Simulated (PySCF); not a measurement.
Excited-state calculation, with input and output: C$_{3}$H$_{10}$AsB

- system: C$_{3}$H$_{10}$AsB, SMILES CCCB[AsH2]
- method: TDDFT PBE0/def2-SVPD, vertical, gas phase, core orbitals frozen in the response (PySCF 2.14.0)

The geometry comes from this level: GFN2-xTB.

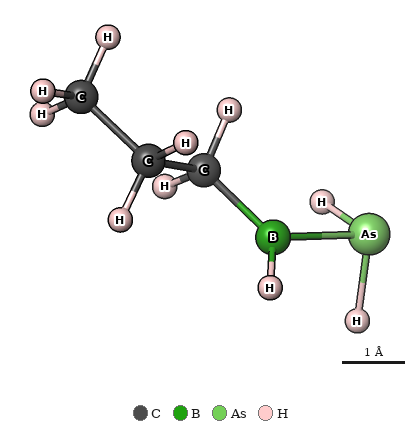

*The input geometry (ball-and-stick view, seen at a tilt).*

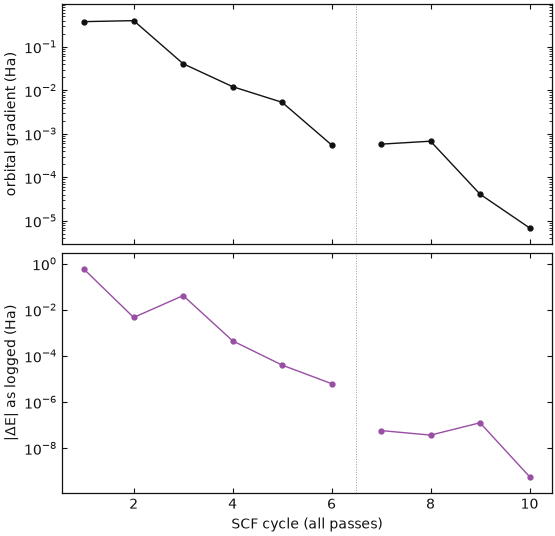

*Convergence of the self-consistent field: orbital gradient and size of the energy change against the SCF cycle. The dotted line marks the change from a coarse to the final integration grid.*

The first 6 cycles use a coarse grid, the final grid takes over at cycle 7, and the field converges after 10 cycles in all.

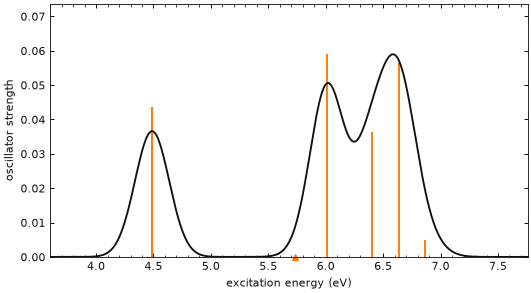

*Computed excitations as sticks (degenerate states added up, dark ones marked on the axis), with a Gaussian envelope of 0.35 eV full width at half maximum, scaled to the tallest.*

Of the 6 states the lowest lies at 4.49 eV (f = 0.044); the strongest line is at 6.01 eV, or 206 nm (f = 0.059).

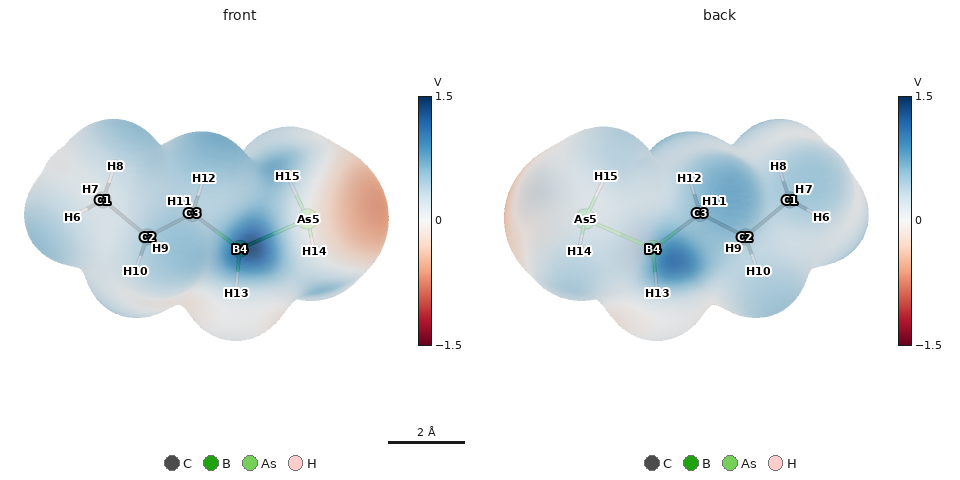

*The molecular electrostatic potential painted on the density surface at 0.002 e/bohr³, seen at a tilt and from behind; the colour scale runs from red (negative) to blue (positive).*

Its dipole moment is 1.02 D.

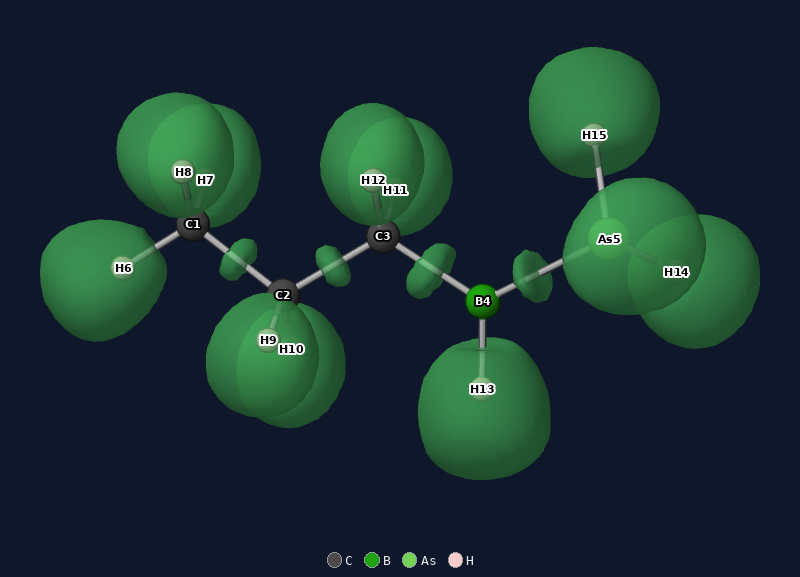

*Isosurface of the electron localisation function at 0.9 (green), seen face on. Only the valence region is drawn (cores and ρ < 0.01 e/Å³ removed).*

Values along some short contacts: C–C (1.52 Å): the ELF peaks at about 0.95 between the atoms (a shared electron pair). C–B (1.57 Å): the ELF peaks at about 1 between the atoms (localised, shared-pair bonding).

These pictures come from the run below.

### Input
```
{"job": {"kind": "uv", "xc": "PBE0", "basis": "def2-SVPD", "nstates": 6, "ntriplets": 2}, "charge": 0, "multiplicity": 1}
C     -2.322910     0.211054    -0.172616
C     -1.157172    -0.254394     0.692997
C      0.196950     0.148187     0.100941
B      1.481313    -0.332564     0.869969
As     3.248936     0.548087     0.562114
H     -3.272060    -0.083529     0.269929
H     -2.259033    -0.224957    -1.168095
H     -2.315345     1.294867    -0.273213
H     -1.255414     0.177649     1.691801
H     -1.196176    -1.340742     0.800231
H      0.259901    -0.269175    -0.914061
H      0.207604     1.235746    -0.047646
H      1.387483    -1.180629     1.678141
H      3.958206    -0.736397     0.249068
H      3.033303     0.814786    -0.901060
```

The first line tells a small driver script what to run in PySCF; the rest is the geometry in Å.

Launched with:
```bash
OMP_NUM_THREADS=1 python <driver script> task.json out
```

### Output
```
coarse grid: 52776 points
cycle   1  E = -2380.1793061539  dE = -5.669e-01  |g| = 3.786e-01  |ddm| = 4.948e+00
cycle   2  E = -2380.1746473646  dE =  4.659e-03  |g| = 3.993e-01  |ddm| = 1.095e+00
cycle   3  E = -2380.2160404139  dE = -4.139e-02  |g| = 4.080e-02  |ddm| = 4.858e-01
cycle   4  E = -2380.2164918162  dE = -4.514e-04  |g| = 1.212e-02  |ddm| = 8.831e-02
cycle   5  E = -2380.2165318735  dE = -4.006e-05  |g| = 5.299e-03  |ddm| = 2.688e-02
cycle   6  E = -2380.2165381581  dE = -6.285e-06  |g| = 5.554e-04  |ddm| = 8.360e-03
final grid: 111632 points
cycle   7  E = -2380.2165853644  dE = -5.811e-08  |g| = 5.790e-04  |ddm| = 8.450e-03
cycle   8  E = -2380.2165853275  dE =  3.685e-08  |g| = 6.767e-04  |ddm| = 1.798e-03
cycle   9  E = -2380.2165854540  dE = -1.264e-07  |g| = 4.103e-05  |ddm| = 1.013e-03
cycle  10  E = -2380.2165854546  dE = -5.857e-10  |g| = 6.892e-06  |ddm| = 9.795e-05
converged SCF energy = -2380.2165854546

Static polarisability (au): isotropic 85.889, principal 70.670 77.303 109.695

Singlet excitations
state   eV       nm        f      main configurations
  1   4.4878    276.3   0.04358   H->L 0.93
  2   5.7352    216.2   0.00020   H-2->L 0.84, H-1->L 0.13
  3   6.0114    206.2   0.05897   H-1->L 0.79, H-2->L 0.12
  4   6.4000    193.7   0.03643   H->L+1 0.86
  5   6.6402    186.7   0.05640   H->L+2 0.90, H->L+1 0.08
  6   6.8685    180.5   0.00494   H-3->L 0.87, H-4->L 0.10

Triplet excitations (Tamm-Dancoff, eV): 3.6837 5.1146
```

### Summary

| quantity | value |
| --- | --- |
| outcome | converged |
| total energy | −2380.216585 hartree |
| HOMO | −7.24 eV |
| LUMO | −1.44 eV |
| dipole moment | 1.02 D |
| mean polarisability | 85.89 a.u. |
| lowest singlet excitation | 4.49 eV |
| hardware | 1 CPU thread, shared host |
| wall time | 75 s |
| peak memory | 0.76 GiB |

### Remarks

Spin–orbit coupling is left out, which matters for the heavy atoms.

Hardware: one thread of Intel Xeon at 2.5 GHz. The machine was shared with other jobs.
